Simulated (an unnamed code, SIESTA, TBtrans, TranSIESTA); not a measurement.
# Bi chain with one Se atom in line (relaxed at zero bias, lead layers held): electron transport, part 3 of 4

Aim: how much does the transmission of Bi chain with one Se atom in line (relaxed at zero bias, lead layers held) hang on the level of theory, and what does each level cost? The current runs along the third cell vector; the first and last atoms are layers of the leads.

SIESTA 5.4.2, the unnamed code, TranSIESTA 5.4.2 and TBtrans 5.4.2; PBE, numerical atomic orbitals (DZP), PseudoDojo norm-conserving files converted to PSML; other levels are named step by step (the session's first sound run).

So far. Step 4 (One principal layer of the lead): SIESTA lists orbital radii in bohr. The longest on the lead's atoms, 7.03 bohr, is 3.72 Å, so two such orbitals overlap up to 7.43 Å; the nearest atoms of layers two apart are 11.60 Å apart. The projectors of the pseudopotentials let the Hamiltonian reach a little farther than the overlap. Step 5 (The junction at zero bias, case PBE, DZP): The open region is not held to a fixed charge; it ends 0.0068 electron over neutrality, which is small.

## (6) Transmission at zero bias, case PBE, DZP

This step: PBE, numerical atomic orbitals (DZP), PseudoDojo norm-conserving files converted to PSML; open system by non-equilibrium Green functions (TBtrans 5.4.2).

T(E) comes from the Green function of the saved Hamiltonian with both leads attached, energy by energy.

TBT.fdf

```
TS.Voltage 0 eV
%block TBT.k
  1 0 0 0.0
  0 1 0 0.0
  0 0 1 0.0
%endblock TBT.k
%block TBT.Contour.line
  from -2.0125 eV to 2.0125 eV
  delta 0.025 eV
  method mid-rule
%endblock TBT.Contour.line
TBT.T.Bulk true
TBT.DOS.Gf true
TBT.T.Eig 3
TBT.Elecs.Eta 0.0001 eV
TBT.DOS.A true
TBT.Current.Orb true
%include DEV.fdf
```

The run is started by

```console
$ OMP_NUM_THREADS=1 mpirun -n 2 tbtrans TBT.fdf > dzp.tbt0.out
```

What it wrote:

```text
[set-up: chosen lines alone; mixer, timer, moment and ruler lines and repeats of a warning are left out throughout]
                           *  WELCOME TO TBtrans  *
reinit: Reading from file TBT.fdf
reinit: System Label: DEV
tbt: Number of transport k-points = 1
tbt: Electronic temperature (reference)             =  300.0000 K
tbt: No applied bias
tbt:           >> Electrodes <<
tbt: >> Left
tbt:   Chemical shift                               =    0.000000 eV
tbt:   Electronic temperature                       =  300.000000 K
tbt:   Electrode self-energy imaginary Eta          =  0.1000E-03 eV
tbt: >> Right
tbt:   Chemical shift                               =    0.000000 eV
tbt:   Electronic temperature                       =  300.000000 K
tbt:   Electrode self-energy imaginary Eta          =  0.1000E-03 eV
ts:              >> TBtrans contour <<
 Left principal cell is perfect!
 Right principal cell is perfect!
Region (5): [A]-device
  [ 4 -- 8 ]
  [ 1 -- 3 ]
  [ 4 -- 5 ]
  [ 9 -- 11 ]
  [ 7 -- 8 ]
Region (3): [TRI] device region
tbt: Estimated file size of DEV.TBT.nc: 3.767 MB
[...]
Currents (ensure entire Fermi function window):
Left -> Right, V [V] / I [A]:  0.00000     V /  0.00000     A
Left -> Right, V [V] / P [W]:  0.00000     V /  0.00000     W
```

This step gave:

| Item | Value |
| --- | --- |
| transmission at the Fermi level | 2.268 |
| open channels of the lead | 2.999 |
| conductance | 2.268 G₀ |
| thermopower | 0.7417 μV/K |

One spin. Table of transmission by energy, zero at the Fermi level:

```tsv
energy (eV)	transmission
-2.0000	0.899
-1.7500	0.911
-1.5000	0.918
-1.2500	2.33
-1.0000	2.43
-0.7500	2.41
-0.5000	2.37
-0.2500	2.32
0.0000	2.27
0.2500	2.21
0.5000	2.15
0.7500	2.11
1.0000	2.10
1.2500	2.15
1.5000	2.29
1.7500	2.61
2.0000	0.876
```

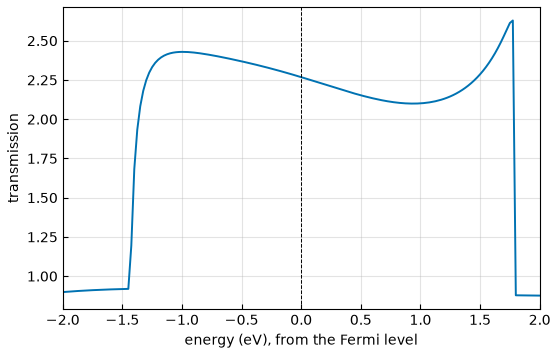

Transmission, plotted against energy.

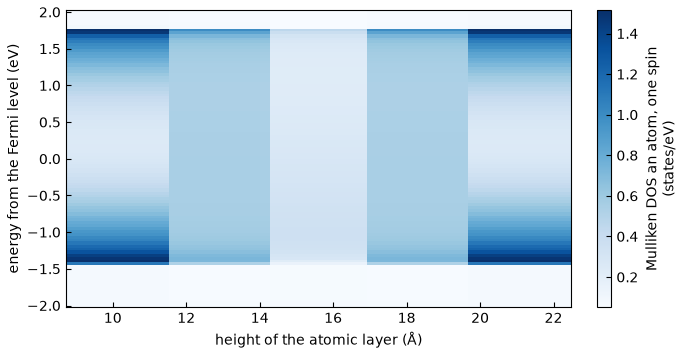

Mulliken DOS an atom, one spin over height of the atomic layer and energy from the Fermi level.

One spin. Table of open channels of the lead by energy, zero at the Fermi level:

```tsv
energy (eV)	open channels of the lead
-2.000	1.000
-1.800	1.000
-1.600	1.000
-1.400	3.00
-1.200	3.00
-1.000	3.00
-0.800	3.00
-0.600	3.00
-0.400	3.00
-0.200	3.00
0.000	3.00
0.200	3.00
0.400	3.00
0.600	3.00
0.800	3.00
1.000	3.00
1.200	3.00
1.400	3.00
1.600	3.00
1.800	1.000
2.000	1.000
```

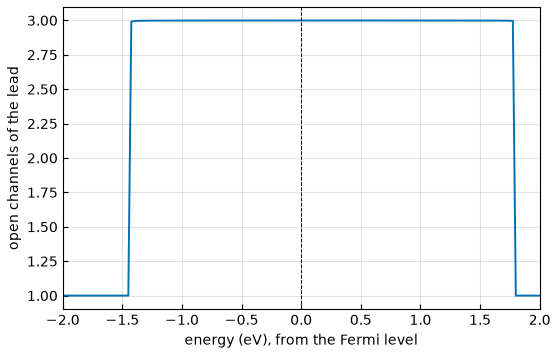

Open channels of the lead against energy.

The density of states, device has structure finer than the step of the table below, so its rows give means over 0.25 eV, whole bins alone (the curve runs from -2 to 2 eV). Peaks (eV: height): -1.975: 3.08, -1.375: 4.81, 1.775: 8.05.

One spin; device region. Table of density of states, device by energy, zero at the Fermi level; means over each step:

```tsv
energy (eV)	density of states, device (states/eV)
-1.75	0.339
-1.50	1.31
-1.25	4.23
-1.00	3.40
-0.75	2.86
-0.50	2.44
-0.25	2.13
0.00	1.94
0.25	1.86
0.50	1.90
0.75	2.06
1.00	2.33
1.25	2.72
1.50	3.35
1.75	3.50
```

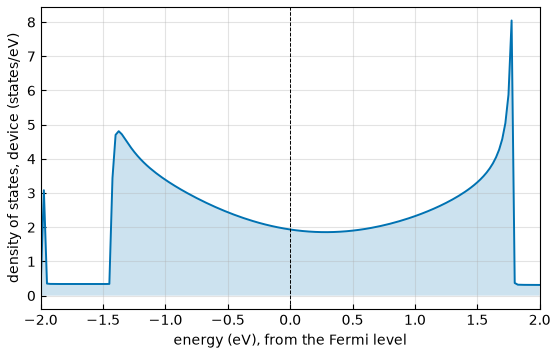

Density of states, device against energy.

Eigenchannel transmission against energy, zero at the Fermi level:

```tsv
energy (eV)	channel 1	channel 2 = channel 3
-2.000	0.899	8.9e-10
-1.800	0.909	2.0e-10
-1.600	0.916	1.3e-9
-1.400	0.920	0.381
-1.200	0.922	0.728
-1.000	0.922	0.753
-0.800	0.921	0.746
-0.600	0.919	0.733
-0.400	0.916	0.717
-0.200	0.913	0.699
0.000	0.909	0.679
0.200	0.905	0.658
0.400	0.901	0.637
0.600	0.897	0.618
0.800	0.893	0.607
1.000	0.889	0.606
1.200	0.886	0.622
1.400	0.883	0.665
1.600	0.880	0.754
1.800	0.878	2.1e-5
2.000	0.876	1.8e-9
```

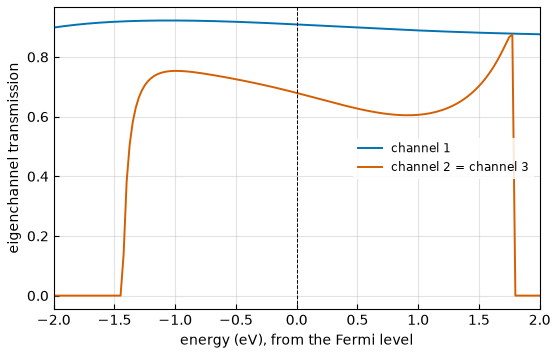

Eigenchannel transmission, plotted against energy.

The conductance is 2.27 G0. The largest eigenchannels at the Fermi level pass 0.91, 0.68 and 0.68. By hand: With G0 = 2e²/h = 77.48 µS, G = 2.27 × 77.48 µS = 176 µS, a resistance of 5.69 kΩ. Mott's formula S = −(π²k²T/3e) d ln T/dE has the factor 7.33 µV/K × eV at 300 K; T(−0.05 eV) = 2.279 and T(+0.05 eV) = 2.256 give a slope of -0.101 per eV and S ≈ 0.743 µV/K, against 0.742 from the full integral. The shot noise follows from the channels: F = ΣT(1 − T)/ΣT = 0.518 / 2.27 = 0.23.

## (7) Self-consistent junction, 0 V, case periodic cell

This step: PBE, numerical atomic orbitals (DZP), PseudoDojo norm-conserving files converted to PSML; periodic run of the junction (SIESTA 5.4.2).

Changed here: periodic cell. A periodic run needs no contour and no self-energies in its cycle; at zero bias it agrees with the open one where the leads screen well.

DEV.fdf

```
SystemLabel DEV
NumberOfAtoms 11
NumberOfSpecies 2
%block ChemicalSpeciesLabel
  1 83 Bi
  2 34 Se
%endblock ChemicalSpeciesLabel
LatticeConstant 1.0 Ang
%block LatticeVectors
  9.000000 0.000000 0.000000
  0.000000 9.000000 0.000000
  0.000000 0.000000 31.204600
%endblock LatticeVectors
AtomicCoordinatesFormat Ang
%block AtomicCoordinatesAndAtomicSpecies
  4.500000 4.500000 1.450000 1
  4.500000 4.500000 4.350000 1
  4.500000 4.500000 7.250000 1
  4.500000 4.500000 10.125753 1
  4.500000 4.500000 12.938399 1
  4.500000 4.500000 15.602300 2
  4.500000 4.500000 18.266203 1
  4.500000 4.500000 21.078847 1
  4.500000 4.500000 23.954600 1
  4.500000 4.500000 26.854600 1
  4.500000 4.500000 29.754600 1
%endblock AtomicCoordinatesAndAtomicSpecies
XC.Functional GGA
XC.Authors PBE
PAO.BasisSize DZP
PAO.EnergyShift 0.01 Ry
PAO.SplitNorm 0.15
Mesh.Cutoff 250 Ry
ElectronicTemperature 300 K
Spin non-polarized
MaxSCFIterations 200
SCF.MustConverge true
SCF.DM.Tolerance 0.0001
SCF.H.Tolerance 0.001 eV
SCF.Mixer.Method Pulay
SCF.Mixer.Weight 0.1
SCF.Mixer.History 10
WriteMullikenPop 1
%block kgrid.MonkhorstPack
  1 0 0 0.0
  0 1 0 0.0
  0 0 5 0.0
%endblock kgrid.MonkhorstPack
%block TS.Elecs
  Left
  Right
%endblock TS.Elecs
%block TS.Elec.Left
  HS ELEC.TSHS
  DM-init bulk
  chemical-potential Left
  semi-inf-direction -A3
  electrode-position 1
  bulk true
  Eta 0.0001 eV
  Out-of-core true
  tbt.Out-of-core false
%endblock TS.Elec.Left
%block TS.Elec.Right
  HS ELEC.TSHS
  DM-init bulk
  chemical-potential Right
  semi-inf-direction +A3
  electrode-position end -1
  bulk true
  Eta 0.0001 eV
  Out-of-core true
  tbt.Out-of-core false
%endblock TS.Elec.Right
%block TS.ChemPots
  Left
  Right
%endblock TS.ChemPots
%block TS.ChemPot.Left
  mu V/2
  contour.eq
    begin
      C-Left
      T-Left
    end
%endblock TS.ChemPot.Left
%block TS.Contour.C-Left
  part circle
  from -70.0 eV + V/2 to -10 kT + V/2
  points 40
  method g-legendre
%endblock TS.Contour.C-Left
%block TS.Contour.T-Left
  part tail
  from prev to inf
  points 10
  method g-fermi
%endblock TS.Contour.T-Left
%block TS.ChemPot.Right
  mu -V/2
  contour.eq
    begin
      C-Right
      T-Right
    end
%endblock TS.ChemPot.Right
%block TS.Contour.C-Right
  part circle
  from -70.0 eV - V/2 to -10 kT - V/2
  points 40
  method g-legendre
%endblock TS.Contour.C-Right
%block TS.Contour.T-Right
  part tail
  from prev to inf
  points 10
  method g-fermi
%endblock TS.Contour.T-Right
TS.Elecs.Neglect.Principal true
TS.Contours.Eq.Pole 2.5 eV
%block TS.Contours.nEq
  neq
%endblock TS.Contours.nEq
%block TS.Contour.nEq.neq
  part line
  from -|V|/2 - 5 kT to |V|/2 + 5 kT
  delta 0.02 eV
  method mid-rule
%endblock TS.Contour.nEq.neq
SaveElectrostaticPotential true
DM.UseSaveDM true
SolutionMethod diagon
TS.HS.Save true
```

The run is started by

```console
$ OMP_NUM_THREADS=1 mpirun -n 2 siesta DEV.fdf > periodic.scf0.out
```

What it wrote:

```text
[...]
initatomlists: Number of atoms, orbitals, and projectors:     11   198   198
siesta: k-grid: Number of k-points = 3
Attempting to read DM from file... Failed...
InitMesh: MESH = 90 x 90 x 300 = 2430000
[...]
iscf     Eharris(eV)        E_KS(eV)     FreeEng(eV)     dDmax    Ef(eV) dHmax(eV)
[...]
scf:   13   -25599.383800   -25599.385572   -25599.413825  0.005960 -4.028788  0.125362
   scf:   14   -25599.386101   -25599.386014   -25599.414197  0.002396 -4.029305  0.007214
   scf:   15   -25599.386008   -25599.386011   -25599.414198  0.000124 -4.029262  0.000511
   scf:   16   -25599.386011   -25599.386011   -25599.414198  0.000031 -4.029202  0.000430
[...]
SCF Convergence by DM+H criterion
max |DM_out - DM_in|         :     0.0000314757
max |H_out - H_in|      (eV) :     0.0004301773
SCF cycle converged after 16 iterations
siesta:         Total =  -25599.386011
siesta:         Fermi =      -4.029202
dhscf: Vacuum level (max, mean) =    0.298864    0.083683 eV
Job completed
```

Counted from each run's Fermi level, the end layer's on-site energies lie 0.044 eV from those of the bulk electrode, a small step on average.

## (8) T(E) at 0 V, case periodic cell

This step: PBE, numerical atomic orbitals (DZP), PseudoDojo norm-conserving files converted to PSML; Hamiltonian of the periodic cell between leads' self-energies (TBtrans 5.4.2).

Changes to TBT.fdf since step 6:

```diff
@@ -1,2 +1,3 @@
 TS.Voltage 0 eV
+TBT.HS DEV.TSHS
 %block TBT.k
```

The run is started by

```console
$ OMP_NUM_THREADS=1 mpirun -n 2 tbtrans TBT.fdf > periodic.tbt0.out
```

What it wrote:

```text
[set-up: chosen lines alone; mixer, timer, moment and ruler lines and repeats of a warning are left out throughout]
                           *  WELCOME TO TBtrans  *
reinit: Reading from file TBT.fdf
reinit: System Label: DEV
tbt: Number of transport k-points = 1
tbt: Electronic temperature (reference)             =  300.0000 K
tbt: No applied bias
tbt:           >> Electrodes <<
tbt: >> Left
tbt:   Chemical shift                               =    0.000000 eV
tbt:   Electronic temperature                       =  300.000000 K
[...]
tbt:   Chemical shift                               =    0.000000 eV
tbt:   Electronic temperature                       =  300.000000 K
tbt:   Electrode self-energy imaginary Eta          =  0.1000E-03 eV
ts:              >> TBtrans contour <<
 Left principal cell is perfect!
 Right principal cell is perfect!
Region (5): [A]-device
  [ 4 -- 8 ]
  [ 1 -- 3 ]
  [ 4 -- 5 ]
  [ 9 -- 11 ]
  [ 7 -- 8 ]
Region (3): [TRI] device region
tbt: Estimated file size of DEV.TBT.nc: 3.767 MB
[...]
Currents (ensure entire Fermi function window):
Left -> Right, V [V] / I [A]:  0.00000     V /  0.00000     A
Left -> Right, V [V] / P [W]:  0.00000     V /  0.00000     W
```

One spin. Transmission against energy, zero at the Fermi level:

```tsv
energy (eV)	transmission
-2.0000	0.914
-1.7500	0.920
-1.5000	0.922
-1.3500	2.53
-1.2500	2.48
-1.0000	2.34
-0.7500	2.28
-0.5000	2.27
-0.2500	2.27
0.0000	2.26
0.2500	2.22
0.5000	2.17
0.7500	2.12
1.0000	2.09
1.2500	2.10
1.5000	2.18
1.7500	2.27
2.0000	0.873
```

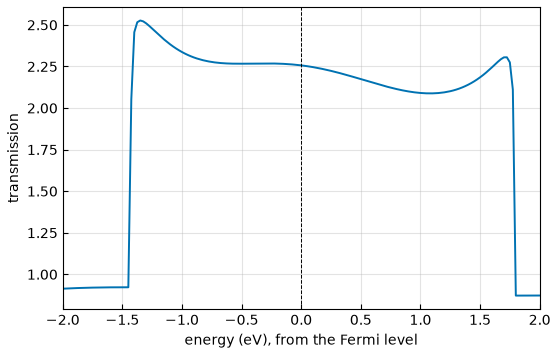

Transmission, plotted against energy.

The conductance is 2.26 G0, 0.51 % under that of the case PBE, DZP. The largest eigenchannels at the Fermi level pass 0.89, 0.68 and 0.68.

## (9) Self-consistent junction, 0 V, case basis DZ

This step: PBE, numerical atomic orbitals (DZ), PseudoDojo norm-conserving files converted to PSML; open system by non-equilibrium Green functions (TranSIESTA 5.4.2).

Changed here: basis DZ. A smaller basis is cheaper as a rule and a larger one more complete; the conductance shows what that is worth. The electrode was run again at this level first.

Changes to DEV.fdf since step 7:

```diff
@@ -29,3 +29,3 @@
 XC.Authors PBE
-PAO.BasisSize DZP
+PAO.BasisSize DZ
 PAO.EnergyShift 0.01 Ry
@@ -37,4 +37,6 @@
 SCF.MustConverge true
-SCF.DM.Tolerance 0.0001
-SCF.H.Tolerance 0.001 eV
+SCF.DM.Tolerance 0.002
+SCF.H.Tolerance 0.03 eV
+TS.SCF.DM.Tolerance 0.0001
+TS.SCF.H.Tolerance 2.205e-04 Ry
 SCF.Mixer.Method Pulay
@@ -131,3 +133,5 @@
 DM.UseSaveDM true
-SolutionMethod diagon
-TS.HS.Save true
+SolutionMethod transiesta
+TS.Voltage 0 eV
+TS.SCF.dQ.Converge false
+TS.Contours.nEq.Eta 0.005 eV
```

The run is started by

```console
$ OMP_NUM_THREADS=1 mpirun -n 2 siesta DEV.fdf > dz.scf0.out
```

What it wrote:

```text
[...]
initatomlists: Number of atoms, orbitals, and projectors:     11   143   198
siesta: k-grid: Number of k-points = 3
ts: Voltage                                         =    0.0000 Volts
Attempting to read DM, EDM from TSDE file... Failed...
Attempting to read DM from file... Failed...
InitMesh: MESH = 90 x 90 x 300 = 2430000
[...]
iscf     Eharris(eV)        E_KS(eV)     FreeEng(eV)     dDmax    Ef(eV) dHmax(eV)
[...]
ts-scf:   10   -29547.390031   -29547.347159   -29547.347159  0.002151 -3.816999  0.009204
[...]
ts-q:    75.404    44.389     0.605    44.389     0.605  0.294E-02
ts-scf:   13   -29547.330630   -29547.330726   -29547.330726  0.000005 -3.816999  0.000021
[...]
SCF Convergence by DM+H criterion
max |DM_out - DM_in|         :     0.0000053395
max |H_out - H_in|      (eV) :     0.0000208635
     Q(TS) - Q(dev)          :     0.0029392862
SCF cycle converged after 13 iterations
Total charge                  [Q]  :    166.00294
Excess charge                [dQ]  :  2.93929E-03
siesta:         Total =  -25590.697210
siesta:         Fermi =      -3.816999
dhscf: Vacuum level (max, mean) =    0.318604    0.063384 eV
Job completed
```

The open region is not held to a fixed charge; it ends 0.0029 electron over neutrality, which is small.

## (10) T(E) at 0 V, case basis DZ

This step: PBE, numerical atomic orbitals (DZ), PseudoDojo norm-conserving files converted to PSML; open system by non-equilibrium Green functions (TBtrans 5.4.2).

Changes to TBT.fdf since step 8:

```diff
@@ -1,3 +1,2 @@
 TS.Voltage 0 eV
-TBT.HS DEV.TSHS
 %block TBT.k
```

The run is started by

```console
$ OMP_NUM_THREADS=1 mpirun -n 2 tbtrans TBT.fdf > dz.tbt0.out
```

What it wrote:

```text
[set-up: chosen lines alone; mixer, timer, moment and ruler lines and repeats of a warning are left out throughout]
                           *  WELCOME TO TBtrans  *
reinit: Reading from file TBT.fdf
reinit: System Label: DEV
tbt: Number of transport k-points = 1
tbt: Electronic temperature (reference)             =  300.0000 K
tbt: No applied bias
tbt:           >> Electrodes <<
tbt: >> Left
tbt:   Chemical shift                               =    0.000000 eV
tbt:   Electronic temperature                       =  300.000000 K
[...]
tbt:   Chemical shift                               =    0.000000 eV
tbt:   Electronic temperature                       =  300.000000 K
tbt:   Electrode self-energy imaginary Eta          =  0.1000E-03 eV
ts:              >> TBtrans contour <<
 Left principal cell is perfect!
 Right principal cell is perfect!
Region (5): [A]-device
  [ 4 -- 8 ]
  [ 1 -- 3 ]
  [ 4 -- 5 ]
  [ 9 -- 11 ]
  [ 7 -- 8 ]
Region (3): [TRI] device region
tbt: Estimated file size of DEV.TBT.nc: 1.959 MB
[...]
Currents (ensure entire Fermi function window):
Left -> Right, V [V] / I [A]:  0.00000     V /  0.00000     A
Left -> Right, V [V] / P [W]:  0.00000     V /  0.00000     W
```

One spin. Transmission against energy, zero at the Fermi level:

```tsv
energy (eV)	transmission
-2.0000	0.911
-1.7500	0.921
-1.5000	1.90
-1.2500	2.57
-1.0000	2.54
-0.7500	2.48
-0.5000	2.45
-0.2500	2.41
0.0000	2.38
0.2500	2.33
0.5000	2.27
0.7500	2.20
1.0000	2.14
1.2500	2.12
1.5000	2.18
1.6750	2.28
1.7500	0.875
2.0000	0.874
```

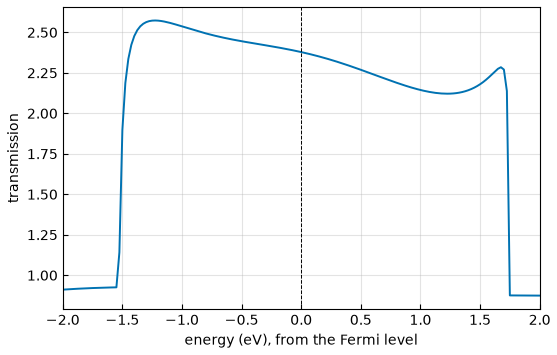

Transmission against energy.

The conductance is 2.38 G0, 4.9 % over that of the case PBE, DZP. The largest eigenchannels at the Fermi level pass 0.91, 0.74 and 0.74.

## (11) The junction at zero bias, case functional LDA

This step: LDA, numerical atomic orbitals (DZP), PseudoDojo norm-conserving files converted to PSML; open system by non-equilibrium Green functions (TranSIESTA 5.4.2).

Changed here: functional LDA. The functional moves the levels of the channel against the Fermi level. The electrode was run again at this level first.

Changes to DEV.fdf since step 9:

```diff
@@ -27,5 +27,5 @@
 %endblock AtomicCoordinatesAndAtomicSpecies
-XC.Functional GGA
-XC.Authors PBE
-PAO.BasisSize DZ
+XC.Functional LDA
+XC.Authors PW92
+PAO.BasisSize DZP
 PAO.EnergyShift 0.01 Ry
```

The run is started by

```console
$ OMP_NUM_THREADS=1 mpirun -n 2 siesta DEV.fdf > lda.scf0.out
```

What it wrote:

```text
[...]
initatomlists: Number of atoms, orbitals, and projectors:     11   198   198
siesta: k-grid: Number of k-points = 3
ts: Voltage                                         =    0.0000 Volts
Attempting to read DM, EDM from TSDE file... Failed...
Attempting to read DM from file... Failed...
InitMesh: MESH = 90 x 90 x 300 = 2430000
[...]
iscf     Eharris(eV)        E_KS(eV)     FreeEng(eV)     dDmax    Ef(eV) dHmax(eV)
[...]
ts-scf:   10   -29462.217538   -29462.167843   -29462.167843  0.000658 -4.308910  0.014285
[...]
ts-q:    75.143    44.127     0.869    44.127     0.869  0.842E-02
ts-scf:   13   -29462.157211   -29462.156957   -29462.156957  0.000016 -4.308910  0.000627
[...]
SCF Convergence by DM+H criterion
max |DM_out - DM_in|         :     0.0000159953
max |H_out - H_in|      (eV) :     0.0006273540
     Q(TS) - Q(dev)          :     0.0084230002
SCF cycle converged after 13 iterations
Total charge                  [Q]  :    166.00842
Excess charge                [dQ]  :  8.42300E-03
siesta:         Total =  -25559.177131
siesta:         Fermi =      -4.308910
dhscf: Vacuum level (max, mean) =    0.278237    0.055791 eV
Job completed
```

The open region is not held to a fixed charge; it ends 0.0084 electron over neutrality, which is small.

## (12) Transmission at zero bias, case functional LDA

This step: LDA, numerical atomic orbitals (DZP), PseudoDojo norm-conserving files converted to PSML; open system by non-equilibrium Green functions (TBtrans 5.4.2).

TBT.fdf is that of step 10.

The run is started by

```console
$ OMP_NUM_THREADS=1 mpirun -n 2 tbtrans TBT.fdf > lda.tbt0.out
```

What it wrote:

```text
[set-up: chosen lines alone; mixer, timer, moment and ruler lines and repeats of a warning are left out throughout]
                           *  WELCOME TO TBtrans  *
reinit: Reading from file TBT.fdf
reinit: System Label: DEV
tbt: Number of transport k-points = 1
tbt: Electronic temperature (reference)             =  300.0000 K
tbt: No applied bias
tbt:           >> Electrodes <<
tbt: >> Left
tbt:   Chemical shift                               =    0.000000 eV
tbt:   Electronic temperature                       =  300.000000 K
[...]
tbt:   Chemical shift                               =    0.000000 eV
tbt:   Electronic temperature                       =  300.000000 K
tbt:   Electrode self-energy imaginary Eta          =  0.1000E-03 eV
ts:              >> TBtrans contour <<
 Left principal cell is perfect!
 Right principal cell is perfect!
Region (5): [A]-device
  [ 4 -- 8 ]
  [ 1 -- 3 ]
  [ 4 -- 5 ]
  [ 9 -- 11 ]
  [ 7 -- 8 ]
Region (3): [TRI] device region
tbt: Estimated file size of DEV.TBT.nc: 3.767 MB
[...]
Currents (ensure entire Fermi function window):
Left -> Right, V [V] / I [A]:  0.00000     V /  0.00000     A
Left -> Right, V [V] / P [W]:  0.00000     V /  0.00000     W
```

One spin. Table of transmission by energy, zero at the Fermi level:

```tsv
energy (eV)	transmission
-2.0000	0.904
-1.7500	0.916
-1.5000	0.923
-1.2500	2.32
-1.0000	2.45
-0.9250	2.46
-0.7500	2.45
-0.5000	2.42
-0.2500	2.38
0.0000	2.32
0.2500	2.26
0.5000	2.20
0.7500	2.15
1.0000	2.14
1.2500	2.18
1.5000	2.33
1.7500	2.70
2.0000	0.882
```

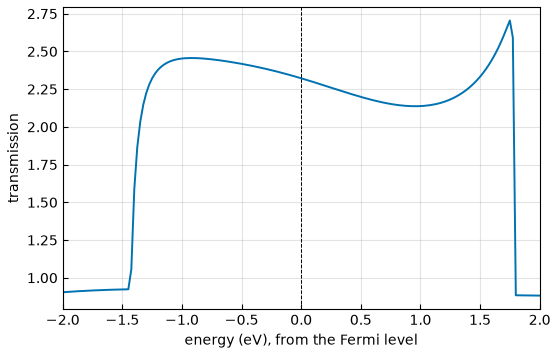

Transmission, plotted against energy.

The conductance is 2.32 G0, 2.4 % over that of the case PBE, DZP. The largest eigenchannels at the Fermi level pass 0.91, 0.70 and 0.70.

(Part 3 of 4 ends here.)

[Logs are printed without paths, hosts, clocks, repeated set-up lines and the standing remarks that a program may print on its own settings, such as how far it seeks lower states.]

[Hosts, paths, dates, database ids (printed as entryN), source tags and the programs' standing remarks are cut or masked in the printed files.]

[The hand estimate by Mott's formula is printed only where it lies within 25 % of the full integral.]
